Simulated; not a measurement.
Molecular dynamics, with input and output: GeH4 (part 1 of 2)

The run: molecular dynamics of GeH4. Method and program: RKS r2SCAN-D4/def2-TZVP.

It belongs to a series of runs on one base structure; here: dynamics from the last frame of an earlier run. Figures and captions count atoms from 1; the log counts them from 0 in places.

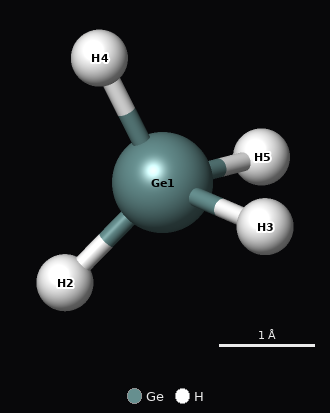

Figure 1. The input geometry (ball-and-stick view, seen at a tilt; atoms are numbered from 1 in the order of the input). Sticks mark near contacts.

**Input**
```yaml
crystal:
  periodic: [false, false, false]
  atoms:
    - { symbol: Ge, position_ang: [0.147641, 0.275204, -0.014747] }
    - { symbol: H, position_ang: [1.191104, -0.22061, 0.962764] }
    - { symbol: H, position_ang: [0.742595, 0.771462, -1.426654] }
    - { symbol: H, position_ang: [-0.698762, 1.433089, 0.580871] }
    - { symbol: H, position_ang: [-0.746142, -0.857165, -0.613721] }
basis:
  gaussian: { orbitals: def2-TZVP }
hamiltonian:
  xc: r2scan
  dispersion: d4
md:
  timestep: 0.5
  n_steps: 150
  ensemble: nve
  temperature: 300.0
  initial_velocities: maxwell_boltzmann
  seed: 767586
```

Launched with:
```bash
dft run input.yaml --threads 1 --pin off --max-ram 2048MiB --backend cpu --events-out ev --progress --plain --runs-dir out
```

**The program's output**
```
Engine: dft, aarch64-unknown-linux-gnu
Functional definition: r2SCAN
  parameter k0 = 0.174
  parameter k1 = 0.065
  parameter a1 = 4.9479
  exchange = r2scan_x(k0 = k0, k1 = k1, a1 = a1)
  correlation = r2scan_c
534 factors; their error is unknown
mean field evaluation 1: about -56582.0327 eV, gradient 1.8e1 eV
mean field evaluation 2: about -56582.2662 eV, gradient 1.9e1 eV
mean field evaluation 4: about -56582.4801 eV, gradient 5.1e-1 eV
mean field evaluation 8: about -56582.4716 eV, gradient 5.6e-3 eV
mean field -56582.47160269 eV, -2079.3674784221 hartree, gradient 2.3e-5 eV, S^2 0.000000; 0 other end points of the search recorded, 0 dependent functions left out
the calculation of the forces begins
reference -56582.47161196 eV, -2079.3674787628 hartree; 18, 18 occupied and 54, 54 virtual orbitals, 534 factors
md step     0: t =     0.00 fs  T =   300.0 K  F+E_penalty+E_count = -56582.48120387 eV  E_kin = 0.116334 eV  conserved = -56582.36486987 eV  (22 SCF iters)
these checks for a lower state are left out or cut short: starts, cluster_reference, orbital_swaps, neighbouring_geometries, increment
534 factors; their error is unknown
mean field evaluation 16: about -56582.4602 eV, gradient 3.0e-2 eV
mean field -56582.46016382 eV, -2079.3670580512 hartree, gradient 3.7e-5 eV, S^2 0.000000; 0 other end points of the search recorded, 0 dependent functions left out
the calculation of the forces begins
reference -56582.46017310 eV, -2079.3670583923 hartree; 18, 18 occupied and 54, 54 virtual orbitals, 534 factors
md step     1: t =     0.50 fs  T =   270.7 K  F+E_penalty+E_count = -56582.46976809 eV  E_kin = 0.104964 eV  conserved = -56582.36480450 eV  (24 SCF iters)
[... from here on the SCF iterations and repeated set-up lines of each step are left out, up to the last step ...]
md step     2: t =     1.00 fs  T =   248.8 K  F+E_penalty+E_count = -56582.46122356 eV  E_kin = 0.096462 eV  conserved = -56582.36476108 eV  (24 SCF iters)
md step     3: t =     1.50 fs  T =   236.0 K  F+E_penalty+E_count = -56582.45624991 eV  E_kin = 0.091505 eV  conserved = -56582.36474466 eV  (24 SCF iters)
md step     4: t =     2.00 fs  T =   233.0 K  F+E_penalty+E_count = -56582.45510513 eV  E_kin = 0.090348 eV  conserved = -56582.36475712 eV  (24 SCF iters)
md step     5: t =     2.50 fs  T =   239.3 K  F+E_penalty+E_count = -56582.45759557 eV  E_kin = 0.092798 eV  conserved = -56582.36479711 eV  (24 SCF iters)
md step     6: t =     3.00 fs  T =   253.3 K  F+E_penalty+E_count = -56582.46309890 eV  E_kin = 0.098239 eV  conserved = -56582.36485998 eV  (24 SCF iters)
md step     7: t =     3.50 fs  T =   272.6 K  F+E_penalty+E_count = -56582.47063974 eV  E_kin = 0.105702 eV  conserved = -56582.36493794 eV  (25 SCF iters)
md step     8: t =     4.00 fs  T =   294.0 K  F+E_penalty+E_count = -56582.47901559 eV  E_kin = 0.113995 eV  conserved = -56582.36502035 eV  (25 SCF iters)
md step     9: t =     4.50 fs  T =   314.3 K  F+E_penalty+E_count = -56582.48696625 eV  E_kin = 0.121872 eV  conserved = -56582.36509474 eV  (24 SCF iters)
md step    10: t =     5.00 fs  T =   330.7 K  F+E_penalty+E_count = -56582.49337027 eV  E_kin = 0.128222 eV  conserved = -56582.36514848 eV  (24 SCF iters)
md step    11: t =     5.50 fs  T =   341.1 K  F+E_penalty+E_count = -56582.49744009 eV  E_kin = 0.132269 eV  conserved = -56582.36517148 eV  (25 SCF iters)
md step    12: t =     6.00 fs  T =   344.8 K  F+E_penalty+E_count = -56582.49887563 eV  E_kin = 0.133717 eV  conserved = -56582.36515888 eV  (24 SCF iters)
md step    13: t =     6.50 fs  T =   342.5 K  F+E_penalty+E_count = -56582.49793406 eV  E_kin = 0.132821 eV  conserved = -56582.36511338 eV  (24 SCF iters)
md step    14: t =     7.00 fs  T =   336.1 K  F+E_penalty+E_count = -56582.49538277 eV  E_kin = 0.130337 eV  conserved = -56582.36504555 eV  (24 SCF iters)
md step    15: t =     7.50 fs  T =   328.4 K  F+E_penalty+E_count = -56582.49233237 eV  E_kin = 0.127361 eV  conserved = -56582.36497149 eV  (24 SCF iters)
md step    16: t =     8.00 fs  T =   322.5 K  F+E_penalty+E_count = -56582.48998603 eV  E_kin = 0.125078 eV  conserved = -56582.36490819 eV  (24 SCF iters)
md step    17: t =     8.50 fs  T =   321.1 K  F+E_penalty+E_count = -56582.48937523 eV  E_kin = 0.124507 eV  conserved = -56582.36486856 eV  (25 SCF iters)
md step    18: t =     9.00 fs  T =   325.7 K  F+E_penalty+E_count = -56582.49115547 eV  E_kin = 0.126297 eV  conserved = -56582.36485866 eV  (23 SCF iters)
md step    19: t =     9.50 fs  T =   336.9 K  F+E_penalty+E_count = -56582.49550562 eV  E_kin = 0.130628 eV  conserved = -56582.36487793 eV  (23 SCF iters)
md step    20: t =    10.00 fs  T =   353.8 K  F+E_penalty+E_count = -56582.50212920 eV  E_kin = 0.137208 eV  conserved = -56582.36492155 eV  (23 SCF iters)
md step    21: t =    10.50 fs  T =   374.8 K  F+E_penalty+E_count = -56582.51032603 eV  E_kin = 0.145343 eV  conserved = -56582.36498272 eV  (24 SCF iters)
md step    22: t =    11.00 fs  T =   397.3 K  F+E_penalty+E_count = -56582.51910188 eV  E_kin = 0.154049 eV  conserved = -56582.36505330 eV  (24 SCF iters)
md step    23: t =    11.50 fs  T =   418.2 K  F+E_penalty+E_count = -56582.52730364 eV  E_kin = 0.162180 eV  conserved = -56582.36512343 eV  (24 SCF iters)
md step    24: t =    12.00 fs  T =   434.8 K  F+E_penalty+E_count = -56582.53378162 eV  E_kin = 0.168600 eV  conserved = -56582.36518179 eV  (24 SCF iters)
md step    25: t =    12.50 fs  T =   444.5 K  F+E_penalty+E_count = -56582.53757230 eV  E_kin = 0.172355 eV  conserved = -56582.36521738 eV  (24 SCF iters)
md step    26: t =    13.00 fs  T =   445.7 K  F+E_penalty+E_count = -56582.53807252 eV  E_kin = 0.172850 eV  conserved = -56582.36522243 eV  (24 SCF iters)
md step    27: t =    13.50 fs  T =   438.3 K  F+E_penalty+E_count = -56582.53516102 eV  E_kin = 0.169966 eV  conserved = -56582.36519496 eV  (25 SCF iters)
md step    28: t =    14.00 fs  T =   423.2 K  F+E_penalty+E_count = -56582.52923135 eV  E_kin = 0.164092 eV  conserved = -56582.36513925 eV  (24 SCF iters)
md step    29: t =    14.50 fs  T =   402.5 K  F+E_penalty+E_count = -56582.52112742 eV  E_kin = 0.156063 eV  conserved = -56582.36506450 eV  (24 SCF iters)
md step    30: t =    15.00 fs  T =   379.1 K  F+E_penalty+E_count = -56582.51200122 eV  E_kin = 0.147019 eV  conserved = -56582.36498256 eV  (24 SCF iters)
md step    31: t =    15.50 fs  T =   356.4 K  F+E_penalty+E_count = -56582.50312779 eV  E_kin = 0.138222 eV  conserved = -56582.36490557 eV  (25 SCF iters)
md step    32: t =    16.00 fs  T =   337.5 K  F+E_penalty+E_count = -56582.49571380 eV  E_kin = 0.130870 eV  conserved = -56582.36484409 eV  (24 SCF iters)
md step    33: t =    16.50 fs  T =   324.7 K  F+E_penalty+E_count = -56582.49072913 eV  E_kin = 0.125923 eV  conserved = -56582.36480605 eV  (24 SCF iters)
md step    34: t =    17.00 fs  T =   319.7 K  F+E_penalty+E_count = -56582.48877939 eV  E_kin = 0.123983 eV  conserved = -56582.36479630 eV  (24 SCF iters)
md step    35: t =    17.50 fs  T =   322.9 K  F+E_penalty+E_count = -56582.49002794 eV  E_kin = 0.125211 eV  conserved = -56582.36481650 eV  (24 SCF iters)
md step    36: t =    18.00 fs  T =   333.4 K  F+E_penalty+E_count = -56582.49417007 eV  E_kin = 0.129305 eV  conserved = -56582.36486503 eV  (23 SCF iters)
md step    37: t =    18.50 fs  T =   349.5 K  F+E_penalty+E_count = -56582.50046094 eV  E_kin = 0.135524 eV  conserved = -56582.36493684 eV  (24 SCF iters)
md step    38: t =    19.00 fs  T =   368.2 K  F+E_penalty+E_count = -56582.50779899 eV  E_kin = 0.142776 eV  conserved = -56582.36502337 eV  (24 SCF iters)
md step    39: t =    19.50 fs  T =   386.2 K  F+E_penalty+E_count = -56582.51486531 eV  E_kin = 0.149753 eV  conserved = -56582.36511272 eV  (24 SCF iters)
md step    40: t =    20.00 fs  T =   400.0 K  F+E_penalty+E_count = -56582.52031382 eV  E_kin = 0.155123 eV  conserved = -56582.36519068 eV  (24 SCF iters)
md step    41: t =    20.50 fs  T =   406.8 K  F+E_penalty+E_count = -56582.52299484 eV  E_kin = 0.157752 eV  conserved = -56582.36524274 eV  (23 SCF iters)
md step    42: t =    21.00 fs  T =   404.7 K  F+E_penalty+E_count = -56582.52217888 eV  E_kin = 0.156922 eV  conserved = -56582.36525722 eV  (23 SCF iters)
md step    43: t =    21.50 fs  T =   393.3 K  F+E_penalty+E_count = -56582.51773191 eV  E_kin = 0.152503 eV  conserved = -56582.36522896 eV  (24 SCF iters)
md step    44: t =    22.00 fs  T =   374.0 K  F+E_penalty+E_count = -56582.51018697 eV  E_kin = 0.145025 eV  conserved = -56582.36516226 eV  (25 SCF iters)
md step    45: t =    22.50 fs  T =   349.7 K  F+E_penalty+E_count = -56582.50067015 eV  E_kin = 0.135599 eV  conserved = -56582.36507110 eV  (24 SCF iters)
md step    46: t =    23.00 fs  T =   324.2 K  F+E_penalty+E_count = -56582.49067965 eV  E_kin = 0.125704 eV  conserved = -56582.36497576 eV  (24 SCF iters)
md step    47: t =    23.50 fs  T =   301.4 K  F+E_penalty+E_count = -56582.48177114 eV  E_kin = 0.116875 eV  conserved = -56582.36489654 eV  (25 SCF iters)
md step    48: t =    24.00 fs  T =   284.7 K  F+E_penalty+E_count = -56582.47524306 eV  E_kin = 0.110396 eV  conserved = -56582.36484755 eV  (24 SCF iters)
md step    49: t =    24.50 fs  T =   276.1 K  F+E_penalty+E_count = -56582.47191386 eV  E_kin = 0.107080 eV  conserved = -56582.36483377 eV  (24 SCF iters)
md step    50: t =    25.00 fs  T =   276.4 K  F+E_penalty+E_count = -56582.47203632 eV  E_kin = 0.107184 eV  conserved = -56582.36485247 eV  (24 SCF iters)
md step    51: t =    25.50 fs  T =   284.8 K  F+E_penalty+E_count = -56582.47533145 eV  E_kin = 0.110435 eV  conserved = -56582.36489693 eV  (23 SCF iters)
md step    52: t =    26.00 fs  T =   299.5 K  F+E_penalty+E_count = -56582.48108918 eV  E_kin = 0.116130 eV  conserved = -56582.36495941 eV  (23 SCF iters)
md step    53: t =    26.50 fs  T =   317.9 K  F+E_penalty+E_count = -56582.48829226 eV  E_kin = 0.123260 eV  conserved = -56582.36503176 eV  (23 SCF iters)
md step    54: t =    27.00 fs  T =   336.9 K  F+E_penalty+E_count = -56582.49575276 eV  E_kin = 0.130648 eV  conserved = -56582.36510432 eV  (24 SCF iters)
md step    55: t =    27.50 fs  T =   353.6 K  F+E_penalty+E_count = -56582.50227277 eV  E_kin = 0.137107 eV  conserved = -56582.36516555 eV  (24 SCF iters)
md step    56: t =    28.00 fs  T =   365.2 K  F+E_penalty+E_count = -56582.50683032 eV  E_kin = 0.141626 eV  conserved = -56582.36520393 eV  (24 SCF iters)
md step    57: t =    28.50 fs  T =   370.2 K  F+E_penalty+E_count = -56582.50876110 eV  E_kin = 0.143550 eV  conserved = -56582.36521138 eV  (23 SCF iters)
md step    58: t =    29.00 fs  T =   368.0 K  F+E_penalty+E_count = -56582.50788616 eV  E_kin = 0.142700 eV  conserved = -56582.36518588 eV  (23 SCF iters)
md step    59: t =    29.50 fs  T =   359.5 K  F+E_penalty+E_count = -56582.50454505 eV  E_kin = 0.139413 eV  conserved = -56582.36513228 eV  (23 SCF iters)
md step    60: t =    30.00 fs  T =   346.8 K  F+E_penalty+E_count = -56582.49952396 eV  E_kin = 0.134463 eV  conserved = -56582.36506060 eV  (23 SCF iters)
md step    61: t =    30.50 fs  T =   332.5 K  F+E_penalty+E_count = -56582.49390207 eV  E_kin = 0.128919 eV  conserved = -56582.36498335 eV  (24 SCF iters)
md step    62: t =    31.00 fs  T =   319.6 K  F+E_penalty+E_count = -56582.48885625 eV  E_kin = 0.123943 eV  conserved = -56582.36491304 eV  (24 SCF iters)
md step    63: t =    31.50 fs  T =   311.0 K  F+E_penalty+E_count = -56582.48546459 eV  E_kin = 0.120604 eV  conserved = -56582.36486011 eV  (24 SCF iters)
md step    64: t =    32.00 fs  T =   308.7 K  F+E_penalty+E_count = -56582.48454020 eV  E_kin = 0.119708 eV  conserved = -56582.36483188 eV  (24 SCF iters)
md step    65: t =    32.50 fs  T =   313.8 K  F+E_penalty+E_count = -56582.48651415 eV  E_kin = 0.121682 eV  conserved = -56582.36483209 eV  (24 SCF iters)
md step    66: t =    33.00 fs  T =   326.3 K  F+E_penalty+E_count = -56582.49137521 eV  E_kin = 0.126514 eV  conserved = -56582.36486095 eV  (24 SCF iters)
md step    67: t =    33.50 fs  T =   344.9 K  F+E_penalty+E_count = -56582.49866723 eV  E_kin = 0.133752 eV  conserved = -56582.36491515 eV  (23 SCF iters)
md step    68: t =    34.00 fs  T =   367.6 K  F+E_penalty+E_count = -56582.50754310 eV  E_kin = 0.142555 eV  conserved = -56582.36498808 eV  (25 SCF iters)
md step    69: t =    34.50 fs  T =   391.5 K  F+E_penalty+E_count = -56582.51687323 eV  E_kin = 0.151803 eV  conserved = -56582.36506986 eV  (24 SCF iters)
md step    70: t =    35.00 fs  T =   413.3 K  F+E_penalty+E_count = -56582.52540448 eV  E_kin = 0.160256 eV  conserved = -56582.36514805 eV  (24 SCF iters)
md step    71: t =    35.50 fs  T =   430.0 K  F+E_penalty+E_count = -56582.53195712 eV  E_kin = 0.166748 eV  conserved = -56582.36520925 eV  (24 SCF iters)
md step    72: t =    36.00 fs  T =   439.4 K  F+E_penalty+E_count = -56582.53563437 eV  E_kin = 0.170393 eV  conserved = -56582.36524139 eV  (25 SCF iters)
md step    73: t =    36.50 fs  T =   440.4 K  F+E_penalty+E_count = -56582.53600563 eV  E_kin = 0.170768 eV  conserved = -56582.36523723 eV  (25 SCF iters)
md step    74: t =    37.00 fs  T =   433.3 K  F+E_penalty+E_count = -56582.53321312 eV  E_kin = 0.168016 eV  conserved = -56582.36519725 eV  (24 SCF iters)
md step    75: t =    37.50 fs  T =   419.9 K  F+E_penalty+E_count = -56582.52795684 eV  E_kin = 0.162826 eV  conserved = -56582.36513115 eV  (24 SCF iters)
md step    76: t =    38.00 fs  T =   403.0 K  F+E_penalty+E_count = -56582.52133907 eV  E_kin = 0.156283 eV  conserved = -56582.36505587 eV  (24 SCF iters)
md step    77: t =    38.50 fs  T =   385.8 K  F+E_penalty+E_count = -56582.51459976 eV  E_kin = 0.149609 eV  conserved = -56582.36499045 eV  (25 SCF iters)
md step    78: t =    39.00 fs  T =   371.0 K  F+E_penalty+E_count = -56582.50882284 eV  E_kin = 0.143874 eV  conserved = -56582.36494903 eV  (24 SCF iters)
md step    79: t =    39.50 fs  T =   360.5 K  F+E_penalty+E_count = -56582.50471516 eV  E_kin = 0.139779 eV  conserved = -56582.36493611 eV  (23 SCF iters)
md step    80: t =    40.00 fs  T =   354.8 K  F+E_penalty+E_count = -56582.50252978 eV  E_kin = 0.137583 eV  conserved = -56582.36494652 eV  (23 SCF iters)
md step    81: t =    40.50 fs  T =   353.7 K  F+E_penalty+E_count = -56582.50213416 eV  E_kin = 0.137164 eV  conserved = -56582.36497033 eV  (23 SCF iters)
md step    82: t =    41.00 fs  T =   356.3 K  F+E_penalty+E_count = -56582.50315306 eV  E_kin = 0.138154 eV  conserved = -56582.36499919 eV  (22 SCF iters)
md step    83: t =    41.50 fs  T =   361.2 K  F+E_penalty+E_count = -56582.50509492 eV  E_kin = 0.140065 eV  conserved = -56582.36502984 eV  (23 SCF iters)
md step    84: t =    42.00 fs  T =   367.1 K  F+E_penalty+E_count = -56582.50740897 eV  E_kin = 0.142346 eV  conserved = -56582.36506307 eV  (23 SCF iters)
md step    85: t =    42.50 fs  T =   372.3 K  F+E_penalty+E_count = -56582.50948749 eV  E_kin = 0.144388 eV  conserved = -56582.36509929 eV  (23 SCF iters)
md step    86: t =    43.00 fs  T =   375.3 K  F+E_penalty+E_count = -56582.51067307 eV  E_kin = 0.145538 eV  conserved = -56582.36513495 eV  (24 SCF iters)
md step    87: t =    43.50 fs  T =   374.3 K  F+E_penalty+E_count = -56582.51032291 eV  E_kin = 0.145161 eV  conserved = -56582.36516208 eV  (24 SCF iters)
md step    88: t =    44.00 fs  T =   368.2 K  F+E_penalty+E_count = -56582.50793504 eV  E_kin = 0.142764 eV  conserved = -56582.36517136 eV  (24 SCF iters)
md step    89: t =    44.50 fs  T =   356.2 K  F+E_penalty+E_count = -56582.50329217 eV  E_kin = 0.138136 eV  conserved = -56582.36515624 eV  (25 SCF iters)
md step    90: t =    45.00 fs  T =   339.0 K  F+E_penalty+E_count = -56582.49656302 eV  E_kin = 0.131447 eV  conserved = -56582.36511581 eV  (25 SCF iters)
md step    91: t =    45.50 fs  T =   317.9 K  F+E_penalty+E_count = -56582.48831818 eV  E_kin = 0.123263 eV  conserved = -56582.36505513 eV  (25 SCF iters)
md step    92: t =    46.00 fs  T =   295.2 K  F+E_penalty+E_count = -56582.47945357 eV  E_kin = 0.114470 eV  conserved = -56582.36498362 eV  (25 SCF iters)
md step    93: t =    46.50 fs  T =   273.7 K  F+E_penalty+E_count = -56582.47104587 eV  E_kin = 0.106133 eV  conserved = -56582.36491241 eV  (24 SCF iters)
md step    94: t =    47.00 fs  T =   256.1 K  F+E_penalty+E_count = -56582.46417853 eV  E_kin = 0.099326 eV  conserved = -56582.36485208 eV  (24 SCF iters)
md step    95: t =    47.50 fs  T =   244.9 K  F+E_penalty+E_count = -56582.45977488 eV  E_kin = 0.094964 eV  conserved = -56582.36481106 eV  (24 SCF iters)
md step    96: t =    48.00 fs  T =   241.6 K  F+E_penalty+E_count = -56582.45846322 eV  E_kin = 0.093668 eV  conserved = -56582.36479490 eV  (24 SCF iters)
md step    97: t =    48.50 fs  T =   246.7 K  F+E_penalty+E_count = -56582.46048747 eV  E_kin = 0.095681 eV  conserved = -56582.36480602 eV  (23 SCF iters)
md step    98: t =    49.00 fs  T =   260.0 K  F+E_penalty+E_count = -56582.46566793 eV  E_kin = 0.100824 eV  conserved = -56582.36484368 eV  (25 SCF iters)
md step    99: t =    49.50 fs  T =   279.8 K  F+E_penalty+E_count = -56582.47341364 eV  E_kin = 0.108510 eV  conserved = -56582.36490403 eV  (24 SCF iters)
md step   100: t =    50.00 fs  T =   303.8 K  F+E_penalty+E_count = -56582.48278609 eV  E_kin = 0.117806 eV  conserved = -56582.36497998 eV  (25 SCF iters)
md step   101: t =    50.50 fs  T =   328.9 K  F+E_penalty+E_count = -56582.49261439 eV  E_kin = 0.127553 eV  conserved = -56582.36506140 eV  (24 SCF iters)
md step   102: t =    51.00 fs  T =   352.1 K  F+E_penalty+E_count = -56582.50165779 eV  E_kin = 0.136522 eV  conserved = -56582.36513581 eV  (24 SCF iters)
md step   103: t =    51.50 fs  T =   370.3 K  F+E_penalty+E_count = -56582.50880229 eV  E_kin = 0.143612 eV  conserved = -56582.36519009 eV  (23 SCF iters)
md step   104: t =    52.00 fs  T =   381.8 K  F+E_penalty+E_count = -56582.51326404 eV  E_kin = 0.148051 eV  conserved = -56582.36521305 eV  (23 SCF iters)
md step   105: t =    52.50 fs  T =   385.7 K  F+E_penalty+E_count = -56582.51475906 eV  E_kin = 0.149561 eV  conserved = -56582.36519855 eV  (24 SCF iters)
md step   106: t =    53.00 fs  T =   382.8 K  F+E_penalty+E_count = -56582.51359065 eV  E_kin = 0.148442 eV  conserved = -56582.36514849 eV  (24 SCF iters)
md step   107: t =    53.50 fs  T =   375.3 K  F+E_penalty+E_count = -56582.51061226 eV  E_kin = 0.145538 eV  conserved = -56582.36507379 eV  (23 SCF iters)
md step   108: t =    54.00 fs  T =   366.3 K  F+E_penalty+E_count = -56582.50705244 eV  E_kin = 0.142060 eV  conserved = -56582.36499222 eV  (24 SCF iters)
md step   109: t =    54.50 fs  T =   359.3 K  F+E_penalty+E_count = -56582.50423724 eV  E_kin = 0.139314 eV  conserved = -56582.36492306 eV  (24 SCF iters)
md step   110: t =    55.00 fs  T =   356.9 K  F+E_penalty+E_count = -56582.50328973 eV  E_kin = 0.138409 eV  conserved = -56582.36488113 eV  (24 SCF iters)
md step   111: t =    55.50 fs  T =   361.1 K  F+E_penalty+E_count = -56582.50489718 eV  E_kin = 0.140024 eV  conserved = -56582.36487287 eV  (24 SCF iters)
md step   112: t =    56.00 fs  T =   372.1 K  F+E_penalty+E_count = -56582.50920501 eV  E_kin = 0.144309 eV  conserved = -56582.36489649 eV  (23 SCF iters)
md step   113: t =    56.50 fs  T =   389.1 K  F+E_penalty+E_count = -56582.51583738 eV  E_kin = 0.150892 eV  conserved = -56582.36494520 eV  (24 SCF iters)
md step   114: t =    57.00 fs  T =   410.0 K  F+E_penalty+E_count = -56582.52399953 eV  E_kin = 0.158989 eV  conserved = -56582.36501066 eV  (24 SCF iters)
md step   115: t =    57.50 fs  T =   432.0 K  F+E_penalty+E_count = -56582.53261128 eV  E_kin = 0.167527 eV  conserved = -56582.36508441 eV  (24 SCF iters)
```

The r2SCAN-D4/def2-TZVP dynamics run behind this (5 atoms in its input) needed 4.2 min of wall time on one thread of Arm Neoverse V2, with a peak memory of 0.11 GiB. The host was shared with other jobs. The program was a development build.
